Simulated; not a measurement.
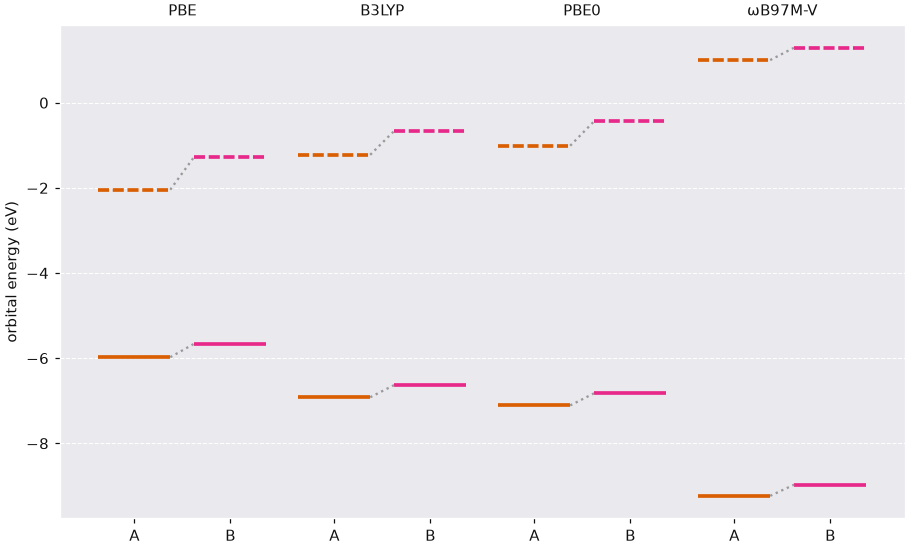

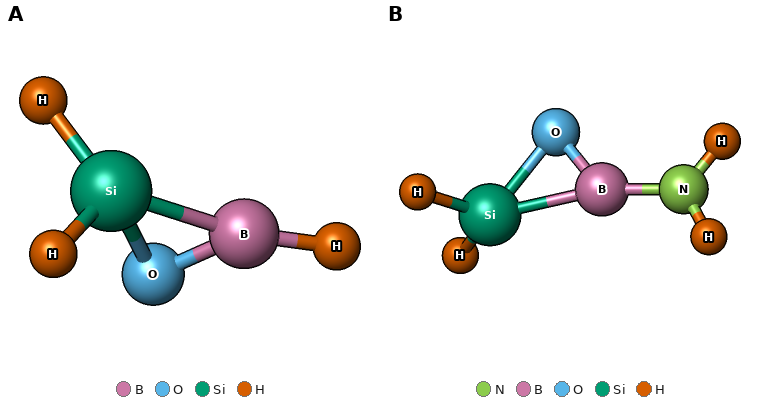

One change: A, BSiH₃O (SMILES B1O[SiH2]1), becomes B, BSiNH₄O (SMILES NB1O[SiH2]1). H on B is replaced by NH₂. HOMO (solid) and LUMO (dashed) computed in def2-TZVPP at PBE0-D4/def2-TZVP geometries, both minima by their frequencies, gas phase. Empty levels above zero depend strongly on the basis.

Question: What does the change do to HOMO and LUMO?

Answer: PBE: the HOMO rises by 0.32 eV, the LUMO rises by 0.77 eV, and the separation goes from 3.94 to 4.39 eV. B3LYP: the HOMO rises by 0.29 eV, the LUMO rises by 0.56 eV, and the separation goes from 5.69 to 5.97 eV. PBE0: the HOMO rises by 0.29 eV, the LUMO rises by 0.58 eV, and the separation goes from 6.10 to 6.39 eV. ωB97M-V: the HOMO rises by 0.26 eV, the LUMO rises by 0.29 eV, and the separation goes from 10.24 to 10.27 eV.

Question: Do the functionals agree on the effect?

Answer: They agree on the direction for both levels; the HOMO shift lies between 0.26 and 0.32 eV and the LUMO shift between 0.29 and 0.77 eV, while the separations themselves differ by up to 6.3 eV between functionals.
